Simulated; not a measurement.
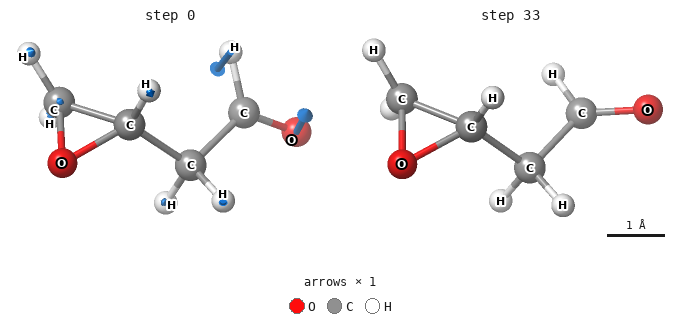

The structure of C$_{4}$H$_{6}$O$_{2}$ before (left) and after (right) a relaxation, at one scale. The blue arrows give the displacements, at their true length.

Style: ball-and-stick. Shown at a tilt.

The start comes from GFN2-xTB.

The calculation used RKS PBE0-D4/def2-TZVP.

Input
```yaml
crystal:
  periodic: [false, false, false]
  atoms:
    - {symbol: O, position_ang: [-2.753350, 0.241130, 0.923060]}
    - {symbol: C, position_ang: [-1.592020, -0.032880, 0.833450]}
    - {symbol: C, position_ang: [-0.576560, 0.773790, 0.069030]}
    - {symbol: C, position_ang: [0.813020, 0.184980, 0.130990]}
    - {symbol: C, position_ang: [1.246070, -0.831770, -0.831620]}
    - {symbol: O, position_ang: [1.695070, 0.490670, -0.905950]}
    - {symbol: H, position_ang: [-1.175440, -0.934530, 1.325570]}
    - {symbol: H, position_ang: [-0.573880, 1.792720, 0.467430]}
    - {symbol: H, position_ang: [-0.904120, 0.851480, -0.971650]}
    - {symbol: H, position_ang: [1.263670, 0.172230, 1.121650]}
    - {symbol: H, position_ang: [0.567460, -1.142340, -1.618250]}
    - {symbol: H, position_ang: [1.990070, -1.565450, -0.543710]}
basis:
  gaussian: {orbitals: def2-TZVP}
hamiltonian: {xc: pbe0, dispersion: d4}
relax: {f_tol: 0.005, max_steps: 150}
```

**Describe what moved and what it gained.**

Over 27 accepted moves (33 points after the start) the energy falls by 1.37 kcal/mol. The largest force component goes from 0.75 to 0.0017 eV/Å. The line search rejected the trial steps at points 2, 4, 14, 20, 22, 32 of the run, counted from 0. The forces were under the threshold at step 29 (counted from 0), but the run went on from there. The largest move after the best rigid fit is that of H7, 1.02 Å. Largest moves by element: H 1.02 Å, O 0.93 Å, C 0.10 Å. Some distances before and after: C4–O6 1.395 → 1.415 Å, C5–O6 1.399 → 1.417 Å, C4–C5 1.466 → 1.461 Å, C2–H7 1.108 → 1.113 Å. Bond angles that change, for instance: H8–C3–H9 106.3° → 109.0°, C2–C3–C4 113.0° → 110.9°, C4–C3–H9 110.0° → 108.0°. Among other motions, torsion angles change about C2–C3 by about 60°. The run took about 6 core-minutes on a shared host.
